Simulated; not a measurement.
Here is a crystal structure:

```xyz
11
Lattice="5.0884 -0.7799 -0.5816 0.5464 5.4365 -0.5213 0.4242 0.1268 5.5556" Properties=species:S:1:pos:R:3 pbc="T T T"
Cd    1.8675    3.6176    2.2009
N     3.3868    0.7447    2.6946
N     4.3343    3.3617    2.4070
N     3.0903    1.0947    4.6094
O     3.5925    1.5618    0.6730
O     1.4478    0.7500    2.5285
O     5.1883    1.2868    2.2961
O     2.7279   -0.3036    1.1959
O     4.8157    2.0995    4.0102
O     3.1359    3.2441   -0.1859
Rb    0.0000    0.0000    0.0000
```

**Give a crystallographic description of this input.**

The stoichiometry is RbCdN3O6. Its symmetry is the lowest possible, P1. The atoms show no order inside the cell. In the cell are 1 Rb, 1 Cd, 3 N, 6 O, which makes 1 formula unit.

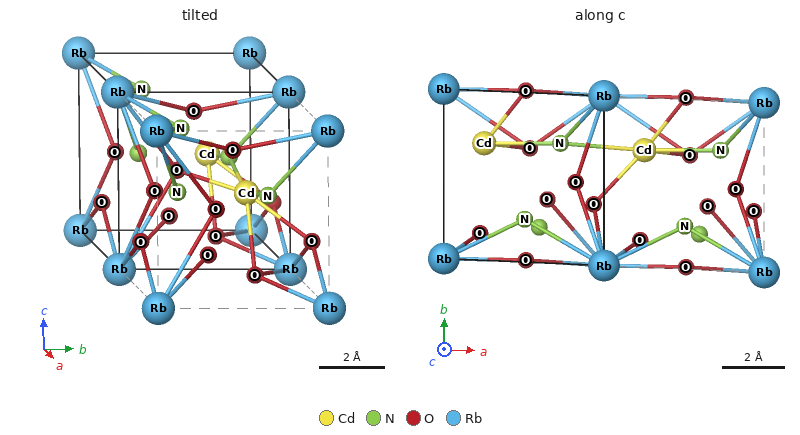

The image is a ball-and-stick drawing of a crystal, viewed slightly off an axis and along the c axis. Shown are 2×1×1 repeats of the simulation cell, one of them outlined in solid lines.

Provenance: a made-up disordered cell; not relaxed. The program was used for an electronic-structure calculation on it.

At this level of theory the cell isn't at rest (force components up to 3.1 eV/Å), so its distances can differ from those at equilibrium, the more so the softer the solid.

Cost: the run behind this (11 atoms in its input) needed 12 s of wall time on 2 threads (processor not recorded). The program was a development build.
